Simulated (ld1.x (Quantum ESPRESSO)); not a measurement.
**Pseudopotential generation for thulium: ultrasoft, PBE**

Task: generate the file, and judge it by its errors in other configurations, its logarithmic derivatives, its ghosts and its cutoff.

Program: ld1.x (Quantum ESPRESSO) 7.5. Reference atom: PBE, scalar-relativistic, spherical and spin-unpolarised. All values are calculated.

### 1 The design

The settings as typed:

| Property | Result |
| --- | --- |
| element | thulium (Tm, Z = 69) |
| type | ultrasoft |
| frozen core | [Kr] 4d10 |
| valence charge | 23 |
| reference configuration | 4f13 5s2 5p6 5d0 6s2 6p0 |
| partial waves | 5s (bound): rcut 1.60, rcutus 1.90 bohr; 6s (bound): rcut 1.60, rcutus 1.90 bohr; 5p (bound): rcut 1.95, rcutus 2.40 bohr; 6p (bound, empty): rcut 1.95, rcutus 2.40 bohr; 5d (bound, empty): rcut 2.45, rcutus 2.70 bohr; 5d channel at 2.4 Ry: rcut 2.45, rcutus 2.70 bohr; 4f (bound): rcut 0.80, rcutus 1.10 bohr; 4f channel at 2.9 Ry: rcut 0.80, rcutus 1.10 bohr |
| local potential | all-electron potential smoothed inside 2.15 bohr (lloc = -1) |
| core correction | Bessel-smoothed model core inside 1.00 bohr |
| augmentation charge | PSQ, inside the norm-conserving radii |

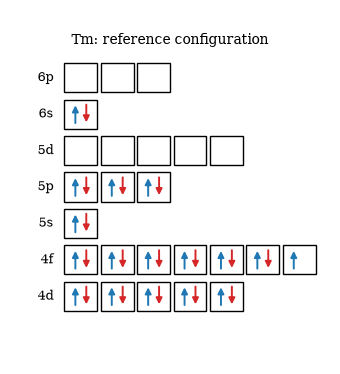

The outer shells as boxes. The arrows follow Hund's rule for the drawing; the calculation itself is spin-unpolarised.

The nodes and maxima of the atom's own shells, from an earlier all-electron run, set the scale for the radii.

All-electron outer shells of the reference configuration (PBE, scalar-relativistic, ld1.x):

```tsv
shell	level (eV)	outermost node (bohr)	outermost maximum (bohr)
4p	-326.31	0.26	0.49
4d	-171.61	0.24	0.50
5s	-53.37	0.59	1.10
5p	-26.90	0.63	1.26
6s	-3.87	1.49	3.33
4f	-3.09	–	0.50
6p	-1.12	1.84	4.67
5d	-0.79	0.72	2.12
```

### 2 The generation run

Tm.in

```
 &input
   title='Tm', zed=69., rel=1, dft='PBE', iswitch=3,
   config='[Xe] 4f13 5d0 6s2 6p0',
   nld=4, rlderiv=2.95, eminld=-6.0, emaxld=5.0, deld=0.02
 /
 &inputp
   pseudotype=3, tm=.true., lloc=-1, rcloc=2.15,
   nlcc=.true., new_core_ps=.true., rcore=1.00,
   which_augfun='PSQ', rmatch_augfun_nc=.true.,
   file_pseudopw='Tm.UPF', file_wfcaegen='ae.wfc', file_wfcncgen='nc.wfc', file_beta='beta', file_chi='chi', file_wfcusgen='us.wfc'
 /
8
5S  1  0   2.00   0.00  1.60  1.90  0.0
6S  2  0   2.00   0.00  1.60  1.90  0.0
5P  2  1   6.00   0.00  1.95  2.40  0.0
6P  3  1   0.00   0.00  1.95  2.40  0.0
5D  3  2   0.00   0.00  2.45  2.70  0.0
5D  3  2   0.00   2.40  2.45  2.70  0.0
4F  4  3  13.00   0.00  0.80  1.10  0.0
4F  4  3   0.00   2.90  0.80  1.10  0.0
 &test
   configts(1)='4f13 5s2 5p6 5d0 6s2 6p0'
 /
```

Launch:

```
$ ld1.x < Tm.in > Tm.out
```

What the program wrote to Tm.out (without the banner and most projector matrices):

```text
     Program LD1 v.7.5
     --------------------------- All-electron run ----------------------------

     Tm
     scalar relativistic calculation

     atomic number is 69.00
     dft =PBE   lsd =0 sic =0 latt =0  beta=0.20 tr2=1.0E-14
     Exchange-correlation= PBE
                           (   1   4   3   4   0   0   0)
     mesh =1269 r(mesh) = 101.07810 a.u. xmin = -7.00 dx = 0.01250
     1 Ry =  13.60569312 eV, c = 137.03599908

     n l     nl                  e(Ry)          e(Ha)          e(eV)
     1 0     1S 1( 2.00)     -4357.8710     -2178.9355    -59291.8555
     2 0     2S 1( 2.00)      -735.2324      -367.6162    -10003.3462
     2 1     2P 1( 6.00)      -649.0993      -324.5496     -8831.4458
     3 0     3S 1( 2.00)      -165.2394       -82.6197     -2248.1968
     3 1     3P 1( 6.00)      -139.1623       -69.5812     -1893.3997
     4 0     4S 1( 2.00)       -32.5497       -16.2749      -442.8614
     4 1     4P 1( 6.00)       -23.9831       -11.9915      -326.3060
     3 2     3D 1(10.00)      -106.9927       -53.4964     -1455.7104
     5 0     5S 1( 2.00)        -3.9229        -1.9615       -53.3744
     5 1     5P 1( 6.00)        -1.9771        -0.9886       -26.9003
     4 2     4D 1(10.00)       -12.6128        -6.3064      -171.6056
     4 3     4F 1(13.00)        -0.2272        -0.1136        -3.0906
     5 2     5D 1( 0.00)        -0.0579        -0.0290        -0.7884
     6 0     6S 1( 2.00)        -0.2847        -0.1424        -3.8741
     6 1     6P 1( 0.00)        -0.0823        -0.0411        -1.1196

     final scf error:  8.8E-15 reached in  29 iterations

     Etot =  -27134.947358 Ry,  -13567.473679 Ha, -369189.766667 eV

     Ekin =   29498.065845 Ry,   14749.032923 Ha,  401341.631609 eV
     Encl =  -66698.679213 Ry,  -33349.339606 Ha, -907481.761078 eV
     Eh   =   10635.946522 Ry,    5317.973261 Ha,  144709.424448 eV
     Exc  =    -570.280512 Ry,    -285.140256 Ha,   -7759.061647 eV

     normalization and overlap integrals

     s(1S/1S) =  1.000000  <r> =   0.0200  <r2> =    0.0005  r(max) =   0.0126
     s(2S/2S) =  1.000000  <r> =   0.0849  <r2> =    0.0085  r(max) =   0.0718
     s(2P/2P) =  1.000000  <r> =   0.0754  <r2> =    0.0069  r(max) =   0.0588
     s(3S/3S) =  1.000000  <r> =   0.2209  <r2> =    0.0558  r(max) =   0.2026
     s(3P/3P) =  1.000000  <r> =   0.2203  <r2> =    0.0562  r(max) =   0.2001
     s(4S/4S) =  1.000000  <r> =   0.4978  <r2> =    0.2798  r(max) =   0.4623
     s(4P/4P) =  1.000000  <r> =   0.5284  <r2> =    0.3178  r(max) =   0.4860
     s(3D/3D) =  1.000000  <r> =   0.1999  <r2> =    0.0469  r(max) =   0.1638
     s(5S/5S) =  1.000000  <r> =   1.2303  <r2> =    1.7071  r(max) =   1.0952
     s(5P/5P) =  1.000000  <r> =   1.4735  <r2> =    2.4818  r(max) =   1.2566
     s(4D/4D) =  1.000000  <r> =   0.5716  <r2> =    0.3795  r(max) =   0.4983
     s(4F/4F) =  1.000001  <r> =   0.8112  <r2> =    0.9293  r(max) =   0.4983
     s(5D/5D) =  1.000000  <r> =   3.7898  <r2> =   19.1453  r(max) =   2.1242
     s(6S/6S) =  1.000000  <r> =   3.9716  <r2> =   18.0393  r(max) =   3.3314
     s(6P/6P) =  1.000000  <r> =   5.8760  <r2> =   40.1292  r(max) =   4.6688

     ------------------------ End of All-electron run ------------------------

     --------------------- Generating US pseudopotential ---------------------

      Generating local potential from pseudized AE potential:
      Matching radius rcloc =   2.1500

      Local pseudo, rcloc= 2.151 Estimated cut-off energy=     5.41 Ry

      Computing core charge for nlcc:

       r > 1.00 : true rho core
      Core charge pseudized with two Bessel functions
      Integrated core pseudo-charge :  13.60
      Wfc-us  5S rcutus= 1.898  Estimated cut-off energy=    15.09 Ry
      Wfc-us  6S rcutus= 1.898  Estimated cut-off energy=    30.00 Ry
      Wfc-us  5P rcutus= 2.377  Estimated cut-off energy=    15.09 Ry
      Wfc-us  6P rcutus= 2.377  Estimated cut-off energy=    27.94 Ry
      Wfc-us  5D rcutus= 2.694  Estimated cut-off energy=    15.44 Ry
      Wfc-us  5D rcutus= 2.694  Estimated cut-off energy=    29.71 Ry
      Wfc-us  4F rcutus= 1.095  Estimated cut-off energy=   131.80 Ry
      Wfc-us  4F rcutus= 1.095  Estimated cut-off energy=   208.58 Ry

     Q pseudized with Bessel functions
     Expected ecutrho=    1052.1965 due to l1=  3   l2=  3

     ------------------- End of pseudopotential generation -------------------

     [... the all-electron block is printed once more ...]


     Computing logarithmic derivative in   2.95844
     Computing logarithmic derivative in   2.95844
     Computing the partial wave expansion
     R is outside the sphere for l=    0 j= 0.00
     R is outside the sphere for l=    0 j= 0.00
     R is outside the sphere for l=    1 j= 0.00
     R is outside the sphere for l=    1 j= 0.00
     R is outside the sphere for l=    2 j= 0.00
     R is outside the sphere for l=    2 j= 0.00
     R is outside the sphere for l=    3 j= 0.00
     R is outside the sphere for l=    3 j= 0.00

     ---------------------- Testing the pseudopotential ----------------------

     Tm
     scalar relativistic calculation

     atomic number is 69.00   valence charge is 23.00
     dft =PBE   lsd =0 sic =0 latt =0  beta=0.20 tr2=1.0E-14
     mesh =1269 r(mesh) = 101.07810 xmin = -7.00 dx = 0.01250

     n l     nl             e AE (Ry)        e PS (Ry)    De AE-PS (Ry)
     4 3     4F   1(13.00)       -0.22716       -0.22715       -0.00001
     1 0     5S   1( 2.00)       -3.92295       -3.92289       -0.00005
     2 1     5P   1( 6.00)       -1.97713       -1.97709       -0.00005
     3 2     5D   1( 0.00)       -0.05795       -0.05793       -0.00001
     2 0     6S   1( 2.00)       -0.28474       -0.28474       -0.00001
     3 1     6P   1( 0.00)       -0.08229       -0.08228       -0.00000

     eps = 3.4E-15  iter = 13

     Etot =  -27134.947358 Ry,  -13567.473679 Ha, -369189.766667 eV
     Etotps =  -475.495765 Ry,    -237.747883 Ha,   -6469.449462 eV

     Ekin =     153.199143 Ry,      76.599572 Ha,    2084.380529 eV
     Encl =    -914.532098 Ry,    -457.266049 Ha,  -12442.843074 eV
     Ehrt =     420.633216 Ry,     210.316608 Ha,    5723.006454 eV
     Ecxc =     -94.126672 Ry,     -47.063336 Ha,   -1280.658615 eV
     (Ecc =     -38.880041 Ry,     -19.440021 Ha,    -528.989911 eV)
     Epseu=     -40.669354 Ry,     -20.334677 Ha,    -553.334756 eV

     ---------------------- End of pseudopotential test ----------------------
```

Wall time 3.3 s (1 thread of Neoverse-V1, shared host). This counts the later configuration tests of the new file too.

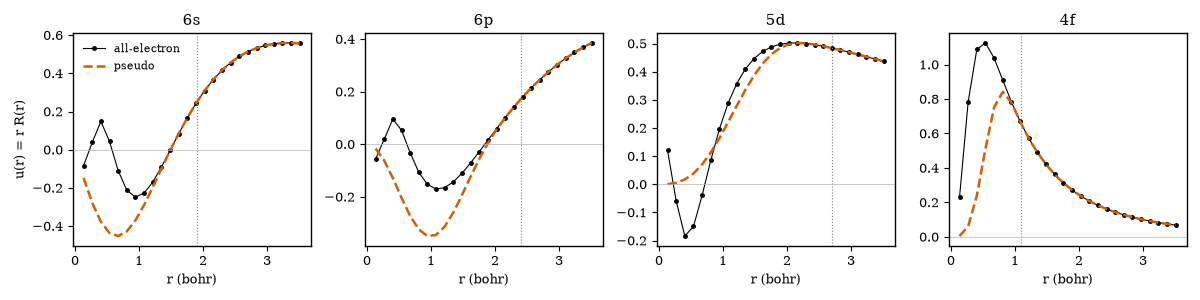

All-electron and pseudo partial waves (6s, 6p, 5d, 4f), with the matching radii dotted. The curves join 26 sampled radii, too few to resolve the innermost nodes.

[end of part 1 of 2]
